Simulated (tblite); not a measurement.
Run report: C3H11NSSi, geometry relaxation

System: C3H11NSSi, SMILES CCS[SiH2]NC.
Method: GFN2-xTB geometry optimisation, gas phase (tblite 0.8.0).

It belongs to a series of runs on one base structure; here: terminal C group replaced by H.

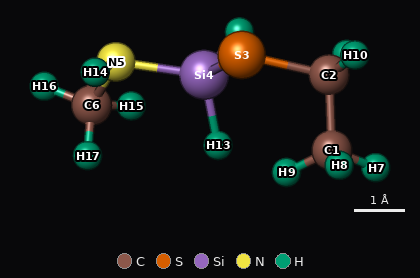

**Figure 1.** The input geometry (ball-and-stick view, seen at a tilt; atoms are numbered from 1 in the order of the input).

## Key numbers

```tsv
quantity	value
outcome	converged
total energy	−543.4889 eV
hardware	1 CPU thread, shared host
wall time	2.7 s
peak memory	0.18 GiB
```

## Input
```
{"job": {"kind": "relax", "xc": "GFN2-xTB", "basis": "xTB"}, "charge": 0, "multiplicity": 1}
C      2.639700    -0.380600     0.551200
C      2.351500     0.922500    -0.198200
S      0.757200     1.492100     0.455000
Si    -0.715800     0.225400    -0.498500
N     -2.356100     0.613700     0.141200
C     -3.123500    -0.625500    -0.006500
H      3.235300    -1.055400    -0.095300
H      3.267200    -0.124900     1.422300
H      1.687100    -0.902200     0.832600
H      3.134400     1.656500     0.033800
H      2.193300     0.757000    -1.277900
H     -0.599900     0.432900    -1.928800
H     -0.379500    -1.175100    -0.134500
H     -2.306300     0.941500     1.119100
H     -2.731500    -1.098600    -0.921300
H     -4.197100    -0.392200    -0.056300
H     -2.862900    -1.275100     0.851100
```

The first line tells a small driver script what to run in tblite; the rest is the geometry in Å.

Command:
```bash
OMP_NUM_THREADS=1 python <driver script> task.json out
```

## Output
```
step      E/eV     max force
  0    -542.75467    2.181
  1    -542.93090    1.256
  2    -543.08401    1.438
  3    -543.13324    0.818
  4    -543.19018    0.441
  5    -543.21108    0.421
  6    -543.24346    0.453
  7    -543.26645    0.381
  8    -543.28713    0.300
  9    -543.30189    0.289
 10    -543.31435    0.297
 11    -543.32608    0.292
 12    -543.33706    0.209
 13    -543.34497    0.190
 14    -543.35050    0.173
 15    -543.35521    0.180
 16    -543.35897    0.140
 17    -543.36204    0.140
 18    -543.36528    0.156
 19    -543.36949    0.164
 20    -543.37448    0.181
 21    -543.37909    0.175
 22    -543.38274    0.167
 23    -543.38696    0.219
 24    -543.39287    0.245
 25    -543.39971    0.221
 26    -543.40546    0.214
 27    -543.41096    0.210
 28    -543.41689    0.184
 29    -543.42299    0.182
 30    -543.42918    0.184
 31    -543.43483    0.212
 32    -543.43931    0.173
 33    -543.44245    0.112
 34    -543.44472    0.120
 35    -543.44674    0.125
 36    -543.44891    0.153
 37    -543.45130    0.107
 38    -543.45349    0.085
 39    -543.45496    0.098
 40    -543.45696    0.107
 41    -543.45902    0.109
 42    -543.46120    0.122
 43    -543.46335    0.194
 44    -543.46498    0.108
 45    -543.46667    0.080
 46    -543.46782    0.057
 47    -543.46857    0.068
 48    -543.46944    0.081
 49    -543.47011    0.060
 50    -543.47069    0.045
 51    -543.47133    0.068
 52    -543.47216    0.102
 53    -543.47317    0.102
 54    -543.47406    0.063
 55    -543.47465    0.055
 56    -543.47511    0.055
 57    -543.47563    0.074
 58    -543.47616    0.055
 59    -543.47655    0.047
 60    -543.47682    0.044
 61    -543.47709    0.065
 62    -543.47749    0.078
 63    -543.47799    0.056
 64    -543.47842    0.058
 65    -543.47869    0.043
 66    -543.47889    0.035
 67    -543.47910    0.037
 68    -543.47934    0.038
 69    -543.47962    0.039
 70    -543.47994    0.057
 71    -543.48027    0.059
 72    -543.48056    0.036
 73    -543.48078    0.037
 74    -543.48095    0.033
 75    -543.48112    0.032
 76    -543.48128    0.031
 77    -543.48140    0.032
 78    -543.48153    0.032
 79    -543.48169    0.034
 80    -543.48190    0.034
 81    -543.48205    0.027
 82    -543.48214    0.018
 83    -543.48218    0.017
 84    -543.48223    0.018
 85    -543.48231    0.026
 86    -543.48241    0.031
 87    -543.48252    0.030
 88    -543.48264    0.034
 89    -543.48279    0.035
 90    -543.48302    0.042
 91    -543.48338    0.062
 92    -543.48385    0.061
 93    -543.48428    0.060
 94    -543.48456    0.049
 95    -543.48479    0.040
 96    -543.48503    0.050
 97    -543.48525    0.038
 98    -543.48539    0.031
 99    -543.48548    0.028
100    -543.48557    0.028
101    -543.48567    0.028
102    -543.48576    0.021
103    -543.48582    0.019
104    -543.48587    0.026
105    -543.48594    0.028
106    -543.48605    0.032
107    -543.48619    0.037
108    -543.48633    0.038
109    -543.48646    0.042
110    -543.48662    0.041
111    -543.48686    0.049
112    -543.48717    0.059
113    -543.48742    0.045
114    -543.48761    0.038
115    -543.48777    0.036
116    -543.48793    0.032
117    -543.48807    0.039
118    -543.48817    0.025
119    -543.48824    0.018
120    -543.48830    0.018
121    -543.48839    0.028
122    -543.48851    0.033
123    -543.48864    0.035
124    -543.48874    0.026
125    -543.48881    0.017
126    -543.48884    0.015
127    -543.48886    0.016
128    -543.48889    0.012
129    -543.48891    0.009
```

## Trajectory as extended XYZ (Å, eV, eV/Å), 6 of the 130 frames kept, from step=0 to step=129
```
17
Properties=species:S:1:pos:R:3:forces:R:3 step=0 energy=-542.75467
C     2.6397   -0.3806    0.5512    0.5320  -0.5040  -0.2830
C     2.3515    0.9225   -0.1982   -0.4260  -0.8540  -0.0200
S     0.7572    1.4921    0.4550   -0.6470   0.8220   0.1540
Si   -0.7158    0.2254   -0.4985   -0.5650   0.5370   1.0060
N    -2.3561    0.6137    0.1412    2.1220  -0.4240  -0.2710
C    -3.1235   -0.6255   -0.0065    0.4740   0.2360   0.4270
H     3.2353   -1.0554   -0.0953   -0.2960   0.2200   0.3780
H     3.2672   -0.1249    1.4223   -0.6250  -0.4260  -0.1670
H     1.6871   -0.9022    0.8326    1.1700   0.4910  -0.0890
H     3.1344    1.6565    0.0338   -0.5230  -0.0580  -0.3760
H     2.1933    0.7570   -1.2779    0.3730   0.2160   0.4170
H    -0.5999    0.4329   -1.9288   -0.1850   0.0090  -0.1300
H    -0.3795   -1.1751   -0.1345    0.0460   0.2310  -0.1600
H    -2.3063    0.9415    1.1191   -0.3410  -0.1630  -0.7680
H    -2.7315   -1.0986   -0.9213   -0.8620   0.0370   0.3430
H    -4.1971   -0.3922   -0.0563    0.4030  -0.2940   0.0000
H    -2.8629   -1.2751    0.8511   -0.6530  -0.0770  -0.4610
17
Properties=species:S:1:pos:R:3:forces:R:3 step=26 energy=-543.40546
C     2.7566   -0.3639    0.5715   -0.0270   0.0630  -0.0120
C     2.2651    0.8757   -0.1694    0.0350  -0.0790   0.0330
S     0.6941    1.5033    0.5446    0.1480  -0.0300  -0.1200
Si   -0.6192    0.1652   -0.4905    0.0620  -0.0580  -0.0400
N    -2.1712    0.3824    0.1694   -0.0180   0.0380   0.0710
C    -3.2189   -0.5977    0.0346    0.0300  -0.0050  -0.0280
H     3.4808   -0.9286   -0.0195   -0.0100   0.2120   0.0250
H     3.2160   -0.0684    1.5144   -0.0470  -0.0710  -0.0680
H     1.9233   -1.0301    0.7909    0.0700   0.0450   0.0070
H     2.9873    1.6910   -0.0883   -0.1100  -0.0610   0.0290
H     2.0862    0.6817   -1.2287   -0.0110  -0.0470   0.1030
H    -0.5750    0.4728   -1.9208   -0.0650   0.0780  -0.0440
H    -0.0675   -1.1803   -0.3345   -0.0330  -0.1340   0.0490
H    -2.2927    0.9977    0.9594   -0.0270  -0.0520   0.0050
H    -3.0882   -1.1148   -0.9126   -0.0290   0.0530  -0.0560
H    -4.2004   -0.1167    0.0441    0.0860  -0.0440   0.0110
H    -3.1832   -1.3572    0.8244   -0.0560   0.0920   0.0350
17
Properties=species:S:1:pos:R:3:forces:R:3 step=52 energy=-543.47216
C     2.9253   -0.2917    0.6130   -0.0300   0.0580  -0.0240
C     2.2681    0.8202   -0.1801   -0.0750   0.0650  -0.0250
S     0.6594    1.3217    0.5342    0.0640  -0.0010  -0.0060
Si   -0.6605    0.0205   -0.5356   -0.0110  -0.0070   0.0180
N    -2.1430    0.2813    0.2532   -0.0220   0.0290  -0.0180
C    -3.3285   -0.4983    0.0218   -0.0010  -0.0050  -0.0050
H     3.8756   -0.5584    0.1561    0.0220  -0.0300  -0.0180
H     3.1102    0.0425    1.6302   -0.0220  -0.0270   0.0410
H     2.2868   -1.1714    0.6431    0.0100  -0.0040   0.0050
H     2.8799    1.7217   -0.1663    0.0210  -0.0160  -0.0020
H     2.0892    0.5297   -1.2135    0.0230  -0.0160  -0.0190
H    -0.7222    0.4258   -1.9442    0.0170   0.0080   0.0270
H    -0.1435   -1.3513   -0.4708    0.0140  -0.0040   0.0320
H    -2.1849    0.8386    1.0922    0.0160  -0.0370  -0.0100
H    -3.2431   -0.9876   -0.9457    0.0000   0.0000   0.0210
H    -4.2172    0.1369    0.0121    0.0190  -0.0010   0.0090
H    -3.4586   -1.2683    0.7893   -0.0460  -0.0130  -0.0250
17
Properties=species:S:1:pos:R:3:forces:R:3 step=77 energy=-543.48140
C     2.9006   -0.2851    0.5835    0.0090   0.0120  -0.0070
C     2.2673    0.8410   -0.2104    0.0030  -0.0050   0.0020
S     0.6774    1.3740    0.5156   -0.0060  -0.0220  -0.0220
Si   -0.6391   -0.0015   -0.4642   -0.0020  -0.0140   0.0210
N    -2.1396    0.2739    0.2866    0.0010   0.0030  -0.0080
C    -3.3295   -0.4788   -0.0055   -0.0060  -0.0040  -0.0080
H     3.8778   -0.5264    0.1702    0.0140  -0.0160  -0.0150
H     3.0258    0.0165    1.6204   -0.0040   0.0030   0.0090
H     2.2791   -1.1770    0.5559   -0.0040   0.0090  -0.0020
H     2.9056    1.7242   -0.1992   -0.0180   0.0060   0.0140
H     2.0855    0.5508   -1.2444   -0.0020   0.0040   0.0050
H    -0.7005    0.3354   -1.8890   -0.0010  -0.0060   0.0160
H    -0.1008   -1.3607   -0.3185    0.0090   0.0030  -0.0010
H    -2.1849    0.7619    1.1668    0.0090   0.0170   0.0060
H    -3.2215   -0.9379   -0.9842   -0.0040   0.0080  -0.0210
H    -4.2033    0.1756   -0.0202   -0.0060   0.0070  -0.0040
H    -3.5070   -1.2740    0.7254    0.0100  -0.0050   0.0160
17
Properties=species:S:1:pos:R:3:forces:R:3 step=103 energy=-543.48582
C     2.9225   -0.2712    0.5458   -0.0010  -0.0030  -0.0080
C     2.2650    0.8733   -0.2003    0.0020   0.0010   0.0020
S     0.6594    1.3401    0.5331   -0.0090  -0.0070   0.0090
Si   -0.6284   -0.0908   -0.4036    0.0010   0.0010   0.0080
N    -2.1478    0.2869    0.2641   -0.0010   0.0060   0.0040
C    -3.3531   -0.4386   -0.0360    0.0040  -0.0030  -0.0040
H     3.8935   -0.4933    0.1072    0.0130   0.0070  -0.0070
H     3.0632   -0.0043    1.5907   -0.0090   0.0000  -0.0080
H     2.3068   -1.1657    0.4967   -0.0020  -0.0120   0.0070
H     2.8772    1.7725   -0.1403    0.0060   0.0020  -0.0100
H     2.0970    0.6272   -1.2480    0.0000  -0.0030   0.0060
H    -0.6509    0.1433   -1.8481    0.0080   0.0050   0.0060
H    -0.1113   -1.4423   -0.1462   -0.0050   0.0020   0.0010
H    -2.1861    0.7613    1.1529   -0.0080   0.0160   0.0060
H    -3.2782   -0.8351   -1.0454   -0.0050  -0.0050  -0.0030
H    -4.2178    0.2254    0.0169    0.0020  -0.0050  -0.0070
H    -3.5181   -1.2766    0.6496    0.0050  -0.0030  -0.0030
17
Properties=species:S:1:pos:R:3:forces:R:3 step=129 energy=-543.48891
C     2.9449   -0.2757    0.4960   -0.0030  -0.0030   0.0000
C     2.2487    0.8819   -0.1923    0.0050   0.0020   0.0010
S     0.6677    1.3133    0.6126   -0.0070  -0.0020  -0.0050
Si   -0.6253   -0.1179   -0.3131    0.0040   0.0010   0.0060
N    -2.1718    0.3357    0.2387   -0.0070  -0.0040   0.0040
C    -3.3531   -0.4262   -0.0718   -0.0010   0.0000  -0.0030
H     3.9144   -0.4548    0.0344    0.0000   0.0020  -0.0020
H     3.0946   -0.0460    1.5483    0.0060  -0.0020  -0.0010
H     2.3506   -1.1831    0.4216   -0.0020  -0.0020  -0.0020
H     2.8550    1.7850   -0.1312    0.0040   0.0060   0.0000
H     2.0445    0.6623   -1.2393   -0.0010   0.0020   0.0030
H    -0.5622    0.0470   -1.7657    0.0020   0.0000   0.0020
H    -0.1726   -1.4705    0.0409    0.0000  -0.0030  -0.0040
H    -2.2488    0.8396    1.1090   -0.0010   0.0020   0.0010
H    -3.2710   -0.7934   -1.0922    0.0050  -0.0080   0.0010
H    -4.2399    0.2038    0.0024    0.0000   0.0040  -0.0030
H    -3.4826   -1.2890    0.5906   -0.0040   0.0060   0.0020
```

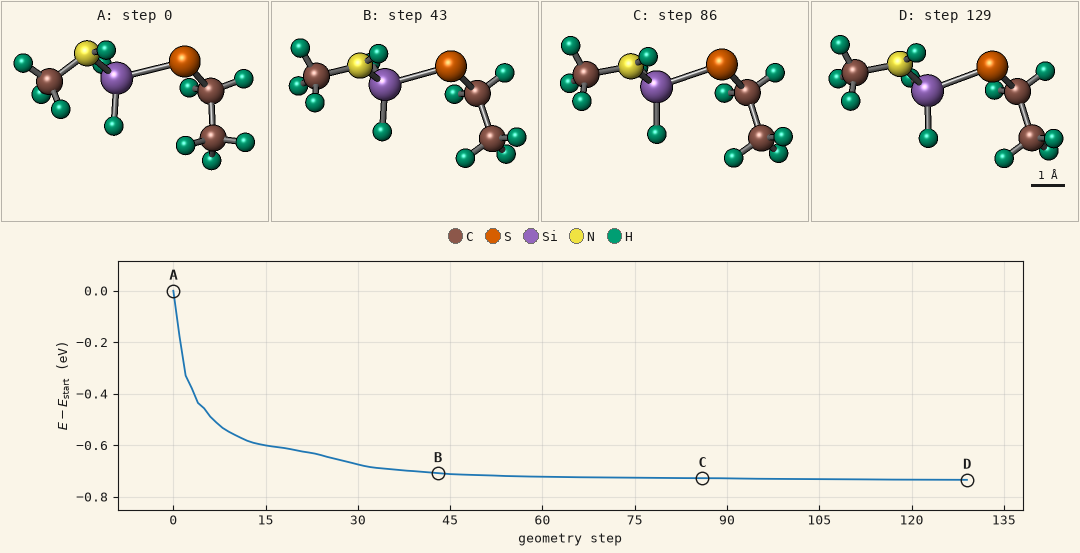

**Figure 2.** Frames of the relaxation (ball-and-stick view, seen at a tilt) above the curves, on which the letters mark them (steps are counted from 0).

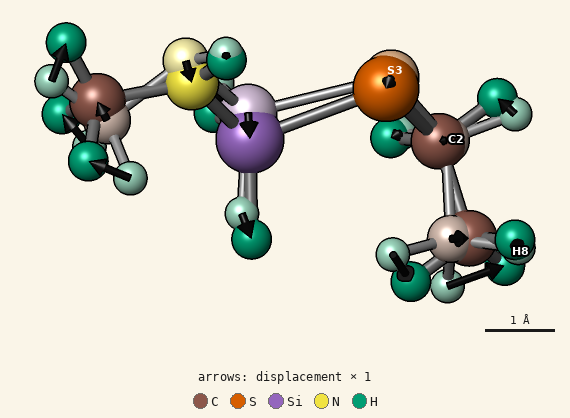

**Figure 3.** Start (faint) and end (solid) with the displacements as black arrows, at true length (ball-and-stick view, seen at a tilt). The two geometries are laid on each other by the best rigid fit. The largest move after the best rigid fit is that of H7, 0.91 Å. Largest moves by element: H 0.91 Å, Si 0.40 Å, N 0.34 Å, C 0.32 Å, S 0.24 Å. Among the contacts that change: Si4–N5 1.803 → 1.703 Å, C1–H9 1.122 → 1.087 Å, N5–C6 1.465 → 1.440 Å, S3–Si4 2.164 → 2.139 Å. Among the angles that change: Si4–N5–C6 105.0° → 122.3°, N5–Si4–H13 108.8° → 116.5°, Si4–N5–H14 111.1° → 118.8°. Over 129 geometry steps the energy falls by 0.734 eV. The largest force component goes from 2.1 to 0.008 eV/Å. (Atoms are counted from 1 in the order of the input.)

Hardware used: one thread of Intel Xeon at 2.5 GHz. The machine was shared with other jobs.
